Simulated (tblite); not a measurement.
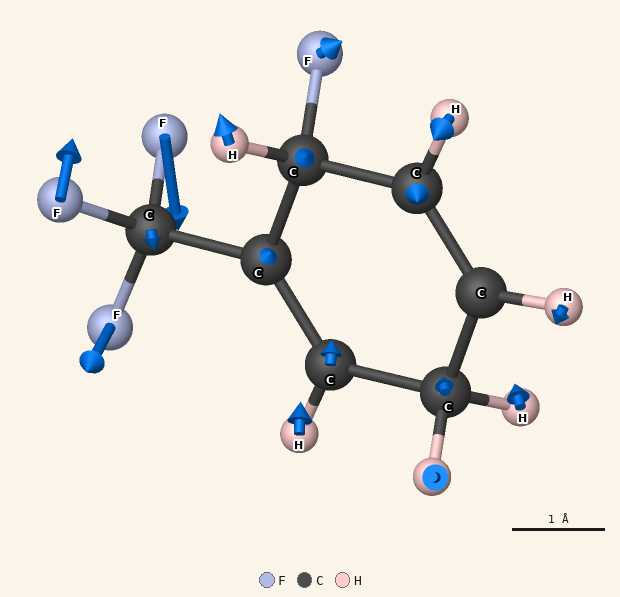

This is a relaxation of C7H6F4. The starting structure is drawn; blue arrows show the displacements, 5 times their true length. The two geometries are superimposed by the best rigid fit.

The picture is a ball-and-stick view, seen at a tilt.

All numbers below come from GFN2-xTB geometry optimisation, gas phase in tblite 0.8.0. 

**Atoms of which element are displaced furthest, and by how much?**

Fluorine: up to 0.25 Å, against 0.09 Å for hydrogen.

**What happened in the run?**

An F atom moves most after the best rigid fit: 0.25 Å. By element the largest moves are F 0.25 Å, H 0.09 Å, C 0.07 Å. Some distances before and after: C–C 1.357 → 1.327 Å, C–F 1.371 → 1.393 Å, C–F 1.365 → 1.345 Å, C–H 1.097 → 1.079 Å. Bond angles that change, for instance: C–C–C 124.8° → 120.9°, C–C–C 112.6° → 115.5°, C–C–H 118.8° → 121.6°. The energy falls by 0.128 eV in 60 geometry steps.

Cost: the GFN2-xTB geometry optimisation behind this (17 atoms in its input) took 0.31 s of wall time on 2 threads of Intel Xeon Platinum 8581C, with a peak memory of 0.18 GiB. The host was shared, so the time is rough.
